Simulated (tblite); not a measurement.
## C₂H₁₁NO₃Si₃: geometry relaxation

System: C₂H₁₁NO₃Si₃.
Method: GFN2-xTB geometry optimisation, gas phase (tblite 0.8.0).

It belongs to a series of runs on one base structure; here: H on Si replaced by NHCOCH3.

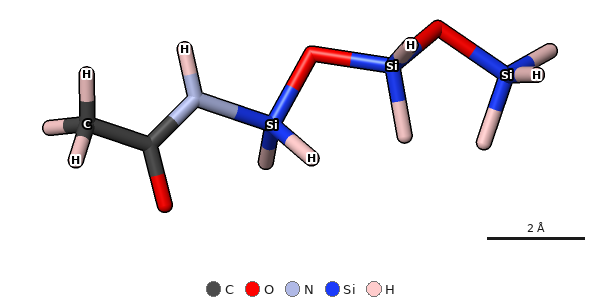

The structure as given in the input (stick view, seen at a tilt).

**Input**
```
{"job": {"kind": "relax", "xc": "GFN2-xTB", "basis": "xTB"}, "charge": 0, "multiplicity": 1}
C     -4.507000     0.312600    -0.590300
C     -3.234500    -0.108700    -0.004400
O     -3.164000    -0.676800     1.145500
N     -2.016000     0.101700    -0.697700
Si    -0.437400    -0.424900     0.030100
O      0.742600     0.017300    -1.146900
Si     2.147700     0.477000    -0.299200
O      3.562900    -0.068200    -1.123600
Si     4.730600    -0.343200     0.127300
H     -4.428000     1.076100    -1.358300
H     -5.140300     0.654500     0.286200
H     -4.977900    -0.599900    -1.053100
H     -2.038300     0.562900    -1.634300
H     -0.338100    -1.856800     0.225200
H     -0.154100     0.332500     1.258600
H      2.161400     1.926400    -0.074000
H      2.136300    -0.234500     0.986900
H      4.078700    -1.235300     1.113200
H      4.887800     0.961000     0.794900
H      5.982500    -0.863300    -0.398900
```

The first line tells a small driver script what to run in tblite; the rest is the geometry in Å.

Hardware: 1 CPU thread, shared host.

Launch command:
```bash
OMP_NUM_THREADS=1 python <driver script> task.json out
```

**What the program printed**
```
step      E/eV     max force
  0    -827.32327    4.918
  1    -827.86463    4.191
  2    -828.11802    1.168
  3    -828.21127    0.832
  4    -828.28195    0.519
  5    -828.31903    0.521
  6    -828.37163    0.737
  7    -828.46087    0.779
  8    -828.56181    0.794
  9    -828.62223    0.646
 10    -828.67474    0.529
 11    -828.71460    0.499
 12    -828.74489    0.455
 13    -828.77733    0.363
 14    -828.80445    0.479
 15    -828.83026    0.475
 16    -828.85887    0.463
 17    -828.89001    0.524
 18    -828.91989    0.396
 19    -828.94616    0.393
 20    -828.97019    0.513
 21    -828.99181    0.424
 22    -829.01103    0.289
 23    -829.02834    0.397
 24    -829.04426    0.323
 25    -829.06018    0.387
 26    -829.07768    0.276
 27    -829.09143    0.220
 28    -829.10082    0.198
 29    -829.10630    0.179
 30    -829.11143    0.161
 31    -829.11685    0.199
 32    -829.12325    0.193
 33    -829.12819    0.148
 34    -829.13262    0.173
 35    -829.13682    0.167
 36    -829.14281    0.236
 37    -829.15112    0.338
 38    -829.16161    0.323
 39    -829.17250    0.283
 40    -829.18352    0.265
 41    -829.19136    0.289
 42    -829.19980    0.251
 43    -829.20812    0.188
 44    -829.21751    0.250
 45    -829.22751    0.293
 46    -829.23781    0.302
 47    -829.24376    0.185
 48    -829.24743    0.141
 49    -829.25058    0.130
 50    -829.25612    0.153
 51    -829.26044    0.159
 52    -829.26423    0.132
 53    -829.26646    0.110
 54    -829.26870    0.091
 55    -829.27214    0.137
 56    -829.27784    0.209
 57    -829.28444    0.173
 58    -829.28944    0.178
 59    -829.29240    0.108
 60    -829.29429    0.124
 61    -829.29647    0.127
 62    -829.30005    0.161
 63    -829.30397    0.182
 64    -829.30736    0.150
 65    -829.31024    0.098
 66    -829.31194    0.094
 67    -829.31325    0.089
 68    -829.31453    0.104
 69    -829.31608    0.083
 70    -829.31743    0.064
 71    -829.31815    0.045
 72    -829.31856    0.036
 73    -829.31885    0.037
 74    -829.31912    0.036
 75    -829.31942    0.037
 76    -829.31973    0.042
 77    -829.32003    0.037
 78    -829.32031    0.042
 79    -829.32058    0.044
 80    -829.32087    0.045
 81    -829.32123    0.041
 82    -829.32167    0.049
 83    -829.32214    0.042
 84    -829.32253    0.042
 85    -829.32291    0.045
 86    -829.32341    0.051
 87    -829.32411    0.061
 88    -829.32489    0.057
 89    -829.32562    0.057
 90    -829.32612    0.055
 91    -829.32664    0.049
 92    -829.32705    0.057
 93    -829.32754    0.056
 94    -829.32791    0.049
 95    -829.32829    0.038
 96    -829.32865    0.041
 97    -829.32907    0.049
 98    -829.32945    0.055
 99    -829.32975    0.052
100    -829.33002    0.049
101    -829.33041    0.046
102    -829.33083    0.046
103    -829.33129    0.064
104    -829.33165    0.066
105    -829.33219    0.087
106    -829.33270    0.087
107    -829.33354    0.069
108    -829.33415    0.060
109    -829.33453    0.107
110    -829.33518    0.062
111    -829.33612    0.061
112    -829.33736    0.094
113    -829.33848    0.133
114    -829.33917    0.204
115    -829.33907    0.323
116    -829.34138    0.077
117    -829.34214    0.081
118    -829.34323    0.112
119    -829.34428    0.103
120    -829.34481    0.062
121    -829.34556    0.106
122    -829.34659    0.059
123    -829.34769    0.095
124    -829.34883    0.067
125    -829.34970    0.060
126    -829.35012    0.036
127    -829.35040    0.055
128    -829.35046    0.073
129    -829.35096    0.049
130    -829.35125    0.031
131    -829.35162    0.047
132    -829.35183    0.036
133    -829.35209    0.037
134    -829.35237    0.035
135    -829.35265    0.033
136    -829.35289    0.037
137    -829.35320    0.032
138    -829.35360    0.057
139    -829.35416    0.072
140    -829.35491    0.078
141    -829.35578    0.086
142    -829.35667    0.079
143    -829.35753    0.073
144    -829.35831    0.072
145    -829.35908    0.081
146    -829.35987    0.066
147    -829.36083    0.057
148    -829.36183    0.070
149    -829.36233    0.049
150    -829.36272    0.038
151    -829.36307    0.045
152    -829.36342    0.055
153    -829.36386    0.061
154    -829.36439    0.052
155    -829.36494    0.049
156    -829.36541    0.049
157    -829.36578    0.041
158    -829.36614    0.040
159    -829.36655    0.050
160    -829.36711    0.052
161    -829.36786    0.060
162    -829.36877    0.073
163    -829.36955    0.073
164    -829.37045    0.080
165    -829.37132    0.059
166    -829.37254    0.081
167    -829.37388    0.100
168    -829.37588    0.117
169    -829.37834    0.180
170    -829.38274    0.210
171    -829.38655    0.242
172    -829.39261    0.120
173    -829.39437    0.254
174    -829.39822    0.101
175    -829.40064    0.094
176    -829.40355    0.191
177    -829.40605    0.137
178    -829.40921    0.131
179    -829.41121    0.327
180    -829.41537    0.199
181    -829.41707    0.190
182    -829.41892    0.102
183    -829.42065    0.130
184    -829.42200    0.100
185    -829.42285    0.090
186    -829.42352    0.048
187    -829.42416    0.052
188    -829.42472    0.046
189    -829.42528    0.053
190    -829.42581    0.075
191    -829.42645    0.074
192    -829.42725    0.063
193    -829.42802    0.063
194    -829.42863    0.058
195    -829.42904    0.054
196    -829.42932    0.030
197    -829.42951    0.031
198    -829.42965    0.024
199    -829.42975    0.023
200    -829.42980    0.013
201    -829.42986    0.012
202    -829.42991    0.015
203    -829.42997    0.017
204    -829.43003    0.018
205    -829.43010    0.020
206    -829.43017    0.019
207    -829.43023    0.026
208    -829.43028    0.026
209    -829.43036    0.025
210    -829.43045    0.030
211    -829.43055    0.032
212    -829.43067    0.025
213    -829.43080    0.029
214    -829.43095    0.030
215    -829.43111    0.027
216    -829.43130    0.031
217    -829.43152    0.034
218    -829.43178    0.039
219    -829.43207    0.039
220    -829.43238    0.051
221    -829.43264    0.041
222    -829.43297    0.030
223    -829.43324    0.031
224    -829.43336    0.018
225    -829.43344    0.018
226    -829.43350    0.023
227    -829.43360    0.022
228    -829.43371    0.023
229    -829.43384    0.026
230    -829.43398    0.038
231    -829.43414    0.034
232    -829.43435    0.034
233    -829.43461    0.031
234    -829.43491    0.043
235    -829.43518    0.041
236    -829.43544    0.065
237    -829.43579    0.048
238    -829.43623    0.037
239    -829.43657    0.039
240    -829.43687    0.045
241    -829.43719    0.045
242    -829.43748    0.052
243    -829.43746    0.082
244    -829.43784    0.026
245    -829.43794    0.019
246    -829.43808    0.020
247    -829.43813    0.016
248    -829.43821    0.021
249    -829.43827    0.016
250    -829.43831    0.016
251    -829.43834    0.015
252    -829.43837    0.011
253    -829.43838    0.014
254    -829.43840    0.018
255    -829.43843    0.019
256    -829.43847    0.016
257    -829.43851    0.015
258    -829.43855    0.013
259    -829.43858    0.015
260    -829.43860    0.012
261    -829.43863    0.012
262    -829.43865    0.012
263    -829.43868    0.014
264    -829.43872    0.017
265    -829.43875    0.013
266    -829.43880    0.017
267    -829.43885    0.019
268    -829.43890    0.018
269    -829.43895    0.016
270    -829.43898    0.012
271    -829.43900    0.009
```

**Trajectory as extended XYZ (Å, eV, eV/Å), 5 of the 272 frames kept, from step=0 to step=271**
```
20
Properties=species:S:1:pos:R:3:forces:R:3 step=0 energy=-827.32327
C    -4.5070    0.3126   -0.5903   -1.4550  -0.3490   0.2860
C    -3.2345   -0.1087   -0.0044    3.3930  -1.7740   3.0870
O    -3.1640   -0.6768    1.1455   -0.0730   1.9130  -4.0020
N    -2.0160    0.1017   -0.6977   -0.6090  -0.1840   0.4600
Si   -0.4374   -0.4249    0.0301   -0.6940   0.9420  -1.4530
O     0.7426    0.0173   -1.1469    0.4530   0.1960   2.6450
Si    2.1477    0.4770   -0.2992    0.1770  -1.0390  -2.0850
O     3.5629   -0.0682   -1.1236   -0.7140   0.4430   2.8960
Si    4.7306   -0.3432    0.1273   -0.9040   0.2930  -0.8110
H    -4.4280    1.0761   -1.3583    0.0620   0.0390   0.1360
H    -5.1403    0.6545    0.2862    0.4500  -0.3600  -1.2290
H    -4.9779   -0.5999   -1.0531    0.2400   0.8620   0.4880
H    -2.0383    0.5629   -1.6343   -0.1020  -0.6030   1.2020
H    -0.3381   -1.8568    0.2252   -0.1000  -0.0770  -0.1130
H    -0.1541    0.3325    1.2586   -0.4540  -0.0840  -0.2780
H     2.1614    1.9264   -0.0740    0.0150  -0.2940  -0.2600
H     2.1363   -0.2345    0.9869   -0.0790   0.2270  -0.2540
H     4.0787   -1.2353    1.1132    0.4870   0.0070  -0.2780
H     4.8878    0.9610    0.7949    0.1410  -0.1870  -0.1650
H     5.9825   -0.8633   -0.3989   -0.2340   0.0290  -0.2710
20
Properties=species:S:1:pos:R:3:forces:R:3 step=68 energy=-829.31453
C    -4.2877    0.2708   -1.0392    0.0060  -0.0210   0.0040
C    -3.2027   -0.3156   -0.1663    0.0280  -0.0010   0.1000
O    -3.4103   -1.1453    0.6975   -0.0400   0.0180  -0.0540
N    -1.9402    0.1154   -0.3669    0.0200   0.0530  -0.0260
Si   -0.6926   -0.5905    0.6345    0.0350  -0.0260  -0.0280
O     0.6257    0.1992    0.1155    0.0180   0.0210   0.0510
Si    2.0439    0.9456    0.3066    0.0130  -0.0300  -0.0160
O     3.2307   -0.1230    0.0830    0.0090  -0.0010  -0.0220
Si    4.7710   -0.5383   -0.2155   -0.0230   0.0510   0.0470
H    -3.9065    1.0528   -1.6908   -0.0100  -0.0280   0.0100
H    -5.0821    0.6724   -0.4127    0.0390  -0.0220   0.0170
H    -4.7184   -0.5289   -1.6389    0.0020   0.0140  -0.0180
H    -1.7471    0.7946   -1.0838   -0.0230   0.0550  -0.0430
H    -0.5451   -1.9919    0.2726    0.0270  -0.0290   0.0450
H    -0.9211   -0.2730    2.0374   -0.0150  -0.0080  -0.0360
H     2.0956    1.9402   -0.7564   -0.0290   0.0170  -0.0120
H     2.1768    1.4468    1.6667   -0.0360   0.0080   0.0130
H     5.0220   -1.6888    0.6488   -0.0090  -0.0020  -0.0350
H     5.6182    0.6054    0.1390   -0.0120  -0.0500  -0.0250
H     4.8648   -0.8373   -1.6439   -0.0010  -0.0180   0.0290
20
Properties=species:S:1:pos:R:3:forces:R:3 step=136 energy=-829.35289
C    -3.8843    0.1233   -1.1615    0.0150  -0.0030   0.0020
C    -2.8037   -0.4791   -0.2978    0.0040  -0.0080   0.0050
O    -2.9092   -1.5593    0.2498    0.0000  -0.0070   0.0020
N    -1.6663    0.2254   -0.1274    0.0040  -0.0010  -0.0060
Si   -0.4582   -0.5568    0.8736   -0.0120  -0.0250  -0.0190
O     0.7423    0.5279    0.9561   -0.0180   0.0160   0.0000
Si    1.9213    1.4404    0.3329    0.0040   0.0020  -0.0090
O     3.1115    0.5221   -0.2481   -0.0060  -0.0040   0.0070
Si    4.0796   -0.7775   -0.3287   -0.0200   0.0310  -0.0060
H    -3.5335    1.0061   -1.6882   -0.0150   0.0060  -0.0030
H    -4.7317    0.3882   -0.5311    0.0130   0.0010  -0.0100
H    -4.2237   -0.6225   -1.8770   -0.0100   0.0060   0.0130
H    -1.5582    1.1287   -0.5607   -0.0060  -0.0170   0.0070
H    -0.0108   -1.7723    0.2088    0.0210   0.0150  -0.0060
H    -0.9329   -0.6765    2.2423    0.0000   0.0140   0.0120
H     1.4202    2.1761   -0.8227    0.0210   0.0160   0.0000
H     2.4155    2.2169    1.4588   -0.0030   0.0000   0.0010
H     3.6434   -1.7649    0.6560    0.0160  -0.0210   0.0020
H     5.4206   -0.2648   -0.0485   -0.0020  -0.0190   0.0070
H     3.9528   -1.2707   -1.6994   -0.0060  -0.0030   0.0030
20
Properties=species:S:1:pos:R:3:forces:R:3 step=203 energy=-829.42997
C    -4.0310   -0.2023   -0.9383    0.0010  -0.0010   0.0000
C    -2.6837   -0.5779   -0.3747    0.0110  -0.0060   0.0000
O    -2.4139   -1.6825    0.0562    0.0000  -0.0010  -0.0080
N    -1.7337    0.3757   -0.3415   -0.0080  -0.0040   0.0040
Si   -0.2170   -0.1846    0.3232   -0.0160   0.0060  -0.0020
O     0.6774    1.1646    0.2292    0.0130   0.0050   0.0030
Si    2.1849    1.6940    0.4933   -0.0080  -0.0070   0.0030
O     3.2588    0.5129    0.2728    0.0060   0.0040  -0.0080
Si    3.7213   -0.9917   -0.1224    0.0000   0.0080   0.0060
H    -3.9198    0.4013   -1.8356    0.0030   0.0000  -0.0010
H    -4.5801    0.3735   -0.1951    0.0060   0.0110   0.0020
H    -4.5937   -1.1032   -1.1661   -0.0010   0.0030   0.0070
H    -1.9270    1.3025   -0.6847   -0.0040  -0.0040   0.0060
H     0.3450   -1.2094   -0.5435   -0.0010  -0.0110  -0.0010
H    -0.3865   -0.5397    1.7253    0.0020  -0.0040  -0.0100
H     2.4033    2.7068   -0.5269    0.0000  -0.0020  -0.0040
H     2.3010    2.0945    1.8870    0.0000   0.0040  -0.0040
H     3.1513   -1.9115    0.8600   -0.0010  -0.0070  -0.0020
H     5.1799   -0.9196   -0.0543   -0.0020   0.0020   0.0060
H     3.2585   -1.2928   -1.4767    0.0000   0.0040   0.0020
20
Properties=species:S:1:pos:R:3:forces:R:3 step=271 energy=-829.43900
C    -4.0791   -0.1607   -0.8229   -0.0030   0.0020   0.0000
C    -2.6980   -0.6020   -0.4071   -0.0030  -0.0040   0.0010
O    -2.3994   -1.7517   -0.1509    0.0010   0.0050   0.0010
N    -1.7485    0.3503   -0.3290   -0.0020  -0.0050   0.0000
Si   -0.1772   -0.2478    0.1454   -0.0030  -0.0030  -0.0030
O     0.6790    1.1284    0.1560    0.0000   0.0010   0.0000
Si    2.1630    1.7066    0.4465   -0.0020  -0.0010   0.0010
O     3.2709    0.5452    0.3031    0.0030   0.0010   0.0010
Si    3.7610   -0.9699   -0.0085    0.0040   0.0010   0.0080
H    -4.0598    0.1505   -1.8659    0.0030   0.0020  -0.0020
H    -4.4060    0.6807   -0.2160   -0.0010  -0.0040   0.0050
H    -4.7762   -0.9860   -0.7116    0.0000  -0.0020  -0.0020
H    -1.9758    1.3088   -0.5380    0.0020   0.0040   0.0000
H     0.3399   -1.1441   -0.8792   -0.0020   0.0070   0.0000
H    -0.2405   -0.7856    1.4970    0.0010  -0.0030   0.0000
H     2.3994    2.6909   -0.5974    0.0010  -0.0040  -0.0050
H     2.2121    2.1587    1.8283    0.0020   0.0030   0.0010
H     3.0244   -1.8869    0.8598    0.0020   0.0020  -0.0040
H     5.1893   -0.9199    0.2994   -0.0030  -0.0040   0.0010
H     3.5162   -1.2548   -1.4217   -0.0010   0.0000  -0.0010
```

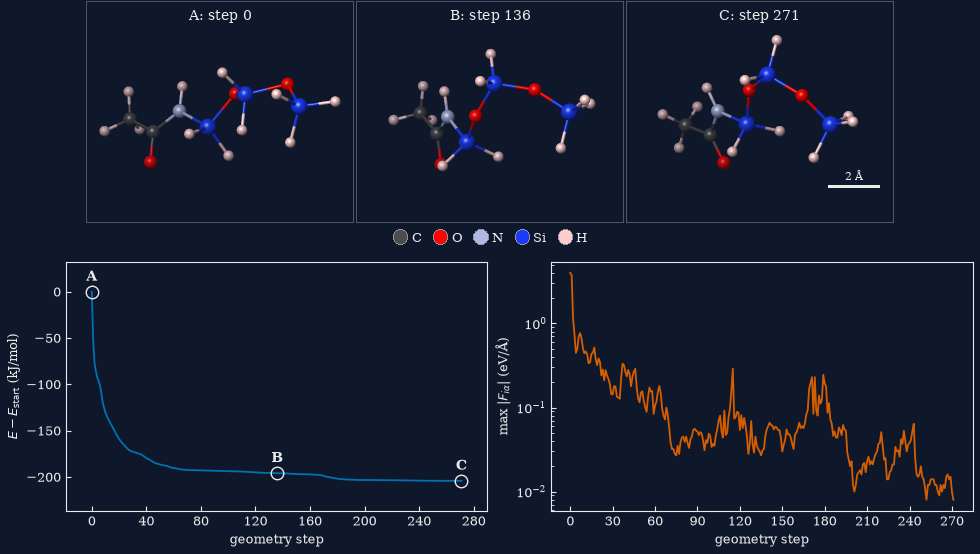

Frames of the relaxation (ball-and-stick view, seen at a tilt) above the curves, on which the letters mark them (steps are counted from 0).

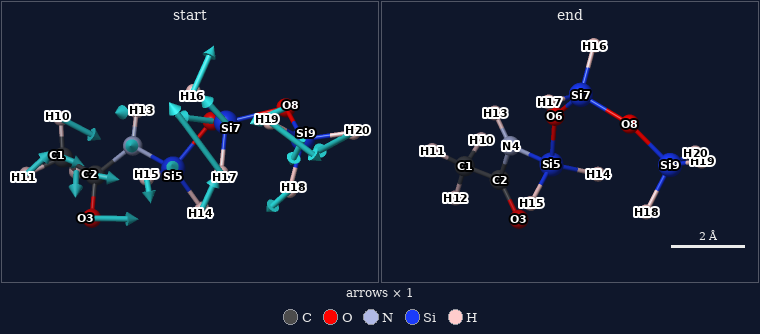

Before (left) and after (right) the relaxation, at one scale (ball-and-stick view, seen at a tilt). The teal arrows give the displacements, at true length. After 271 geometry steps the energy has fallen by 204.1 kJ/mol. Largest force component: 4 eV/Å at the start, 0.008 eV/Å at the end. The atom that moves furthest after the best rigid fit is H17 (2.80 Å). Largest moves by element: H 2.80 Å, O 1.45 Å, Si 1.24 Å, C 0.69 Å, N 0.48 Å. Among the contacts that change: Si7–O8 1.726 → 1.611 Å, O8–Si9 1.733 → 1.623 Å, Si5–O6 1.724 → 1.621 Å, O6–Si7 1.704 → 1.619 Å. Among the angles that change: Si7–O8–Si9 104.9° → 153.9°, Si5–O6–Si7 107.1° → 142.1°, H16–Si7–H17 110.1° → 117.8°. (Atoms are counted from 1 in the order of the input.)

**Results in brief**

```json
{"quantity": "outcome", "value": "converged"}
{"quantity": "total energy", "value": "−829.4390 eV"}
{"quantity": "wall time", "value": "4.8 s"}
{"quantity": "peak memory", "value": "0.18 GiB"}
```

Hardware: one thread of Arm Neoverse N1. The machine was shared with other jobs.
